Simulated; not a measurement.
# Bond angles in 65SiO₂–29K₂O–6TiO₂ (mol %) glass

A 65SiO₂–29K₂O–6TiO₂ (mol %) glass at 2.52 g/cm³. 93 atoms were held at 4000 K as a melt, then quenched to 300 K at 50 K/ps, with the pair potential of Pedone and co-workers (2006). After that the atoms were relaxed with PBE in the fixed cell.

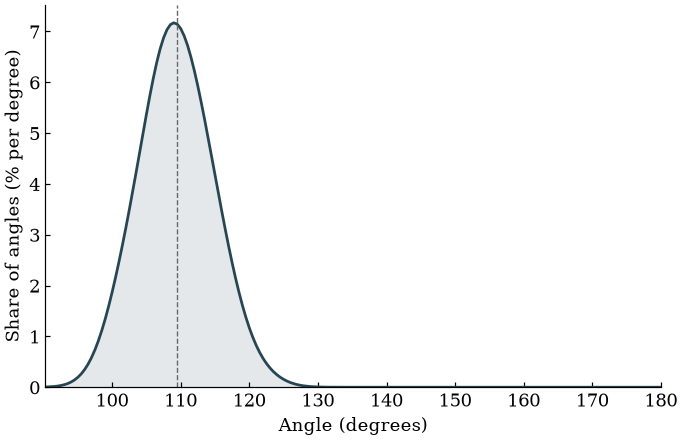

The O–Si–O angles average 109.3° with a standard deviation of 4.7°; every Si atom has four neighbours, and a regular tetrahedron has 109.5° (dashed). The curve is smoothed by 3°.

Values given without a source come from calculations.

Run time: 3.5 min on 4 threads of Arm Neoverse V1, shared host (relaxation of atoms, PBE, K18Ti2Si20O53, 93 atoms, k-mesh 1×1×1, cutoff 420 eV).
